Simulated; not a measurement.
**CH6GeOSi: geometry optimisation**

Aim: relax CH6GeOSi at this level.

Computed with an electronic-structure code. Level: RKS r2SCAN-D4/def2-SVP.

### 1 Where the work starts

SMILES `C1[O][GeH2][SiH2]1`, 10 atoms, charge 0, spin multiplicity 1.

Atoms are counted from 1 here; the program's logs count them from 0.

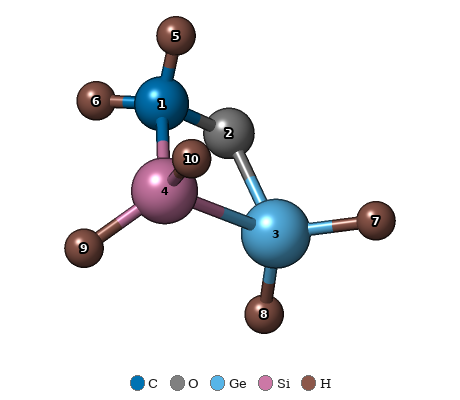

As it starts; colours as in the key; atoms are numbered from 1 in the order of the file.

Geometry (Å):

```xyz
10

C    -0.7790    0.7495   -0.6751
O    -0.9241   -0.6599   -0.9332
Ge    0.3213   -1.4928    0.1494
Si    0.6256    0.8222    0.6655
H    -0.5078    1.2989   -1.6073
H    -1.7387    1.1864   -0.3111
H     1.3409   -2.2940   -0.7142
H    -0.3852   -2.4747    1.1308
H     0.2200    1.3118    2.0316
H     1.9101    1.5016    0.2665
```

### 2 Relaxation

Contents of input.yaml:

```yaml
crystal:
  periodic: [false, false, false]
  atoms:
    - { symbol: C, position_ang: [-0.778981, 0.749464, -0.675089] }
    - { symbol: O, position_ang: [-0.924123, -0.659922, -0.933163] }
    - { symbol: Ge, position_ang: [0.321261, -1.492798, 0.14935] }
    - { symbol: Si, position_ang: [0.625598, 0.822168, 0.665466] }
    - { symbol: H, position_ang: [-0.507763, 1.298861, -1.607321] }
    - { symbol: H, position_ang: [-1.738719, 1.186397, -0.311143] }
    - { symbol: H, position_ang: [1.340878, -2.294002, -0.71416] }
    - { symbol: H, position_ang: [-0.385241, -2.474702, 1.13085] }
    - { symbol: H, position_ang: [0.220043, 1.311772, 2.031612] }
    - { symbol: H, position_ang: [1.910147, 1.501562, 0.266498] }
basis:
  gaussian: { orbitals: def2-SVP }
hamiltonian:
  xc: r2scan
  dispersion: d4
output:
  forces: true
relax:
  f_tol: 0.003
  max_steps: 120
```

Started as:

```
$ dft run input.yaml --threads 1 --pin off --max-ram 2560MiB --backend cpu --events-out ev --progress --plain --runs-dir out
```

The log of the run (excerpt; [...] marks lines left out):

```text
Warning: RAYON_NUM_THREADS=1 ignored (pool sized by the plan → 1); use --threads N
[...]
Functional definition: r2SCAN
[...]
1196 factors; their error is unknown
[...]
mean field -67562.40408916 eV, -2482.8725548345 hartree, gradient 9.1e-6 eV, S^2 0.000000; 0 other end points of the search recorded, 0 dependent functions left out
[...]
reference -67562.40409986 eV, -2482.8725552274 hartree; 33, 33 occupied and 75, 75 virtual orbitals, 1196 factors
relax step   1: F+E_penalty+E_count = -67562.45580027 eV  Δ(F+E_penalty+E_count) = +0.000e0 eV  max|allowed force component| = 2.709e-1 eV/Å  Δτ_max = 0.0000 Å  (29 SCF iters, accepted)
[...]
relax step   6: F+E_penalty+E_count = -67562.47117900 eV  Δ(F+E_penalty+E_count) = -2.446e-6 eV  max|allowed force component| = 3.482e-3 eV/Å  Δτ_max = 0.0027 Å  (23 SCF iters, accepted)
[...]
relax step   7: F+E_penalty+E_count = -67562.47118420 eV  Δ(F+E_penalty+E_count) = -5.198e-6 eV  max|allowed force component| = 6.091e-4 eV/Å  Δτ_max = 0.0026 Å  (23 SCF iters, accepted)
1196 factors; their error is unknown
[...]
mean field -67562.41936112 eV, -2482.8731160684 hartree, gradient 2.4e-5 eV, S^2 0.000000; 1 other end points of the search recorded, 0 dependent functions left out
[...]
reference -67562.41937178 eV, -2482.8731164601 hartree; 33, 33 occupied and 75, 75 virtual orbitals, 1196 factors
Total energy: -67562.47119486 eV, -2482.8750209232 hartree
Atom 0 at    -0.772952     0.749410    -0.667635 Å, force     0.000281    -0.000507     0.000073 eV/Å
Atom 1 at    -0.909992    -0.659175    -0.925807 Å, force     0.000090     0.000609    -0.000186 eV/Å
Atom 2 at     0.317841    -1.484481     0.148365 Å, force    -0.000087    -0.000069    -0.000030 eV/Å
Atom 3 at     0.624178     0.814764     0.666267 Å, force     0.000219    -0.000102     0.000237 eV/Å
Atom 4 at    -0.508837     1.289943    -1.597357 Å, force    -0.000144     0.000249    -0.000152 eV/Å
Atom 5 at    -1.732504     1.172717    -0.312431 Å, force    -0.000212    -0.000205     0.000121 eV/Å
Atom 6 at     1.330149    -2.273911    -0.704639 Å, force     0.000095    -0.000084     0.000030 eV/Å
Atom 7 at    -0.386202    -2.457271     1.114393 Å, force    -0.000084     0.000077     0.000138 eV/Å
Atom 8 at     0.224228     1.309410     2.019660 Å, force    -0.000046     0.000065    -0.000126 eV/Å
Atom 9 at     1.897191     1.487394     0.262085 Å, force    -0.000112    -0.000034    -0.000106 eV/Å
Dipole moment:     0.226595     0.166299     0.228222 e Å
```

Wall time 33 s (1 thread of Intel Xeon Platinum 8488C (Sapphire Rapids), shared host); peak memory 0.18 GiB.

Step by step:

```csv
step,energy from step 1 (eV),largest force component (eV/Å)
1,0.0000,0.2709
2,-0.0138,0.1376
3,-0.0153,0.0310
4,-0.0154,0.0190
5,-0.0154,0.0080
6,-0.0154,0.0035
7,-0.0154,0.0006
```

Bonds that changed most:

```csv
bond,before (Å),after (Å),change (Å)
O2–Ge3,1.848,1.828,-0.020
Ge3–H7,1.558,1.541,-0.017
Ge3–H8,1.558,1.541,-0.017
Ge3–Si4,2.391,2.377,-0.015
Si4–H10,1.507,1.495,-0.011
Si4–H9,1.507,1.495,-0.011
C1–Si4,1.943,1.933,-0.010
C1–H6,1.116,1.107,-0.008
```

### 3 Summary of results

| quantity | value |
| --- | --- |
| energy gained | 0.0154 eV |
| root mean square move | 0.016 Å |
| dipole moment | 1.74 D |

Bond lengths: C1–O2 1.439 Å, C1–Si4 1.933 Å, C1–H5 1.107 Å, C1–H6 1.107 Å, O2–Ge3 1.828 Å, Ge3–Si4 2.377 Å, Ge3–H7 1.541 Å, Ge3–H8 1.541 Å, Si4–H9 1.495 Å, Si4–H10 1.495 Å. Angles: O2–C1–Si4 103.1°, O2–C1–H5 110.5°, O2–C1–H6 110.4°, Si4–C1–H5 113.0°, Si4–C1–H6 113.1°, H5–C1–H6 106.8°, C1–O2–Ge3 105.8°, O2–Ge3–Si4 77.2°, O2–Ge3–H7 110.3°, O2–Ge3–H8 110.3°, Si4–Ge3–H7 122.1°, Si4–Ge3–H8 122.2°, H7–Ge3–H8 108.9°, C1–Si4–Ge3 74.0°, C1–Si4–H9 116.3°, C1–Si4–H10 116.4°, Ge3–Si4–H9 118.9°, Ge3–Si4–H10 119.1° and more. No frequencies were computed here.
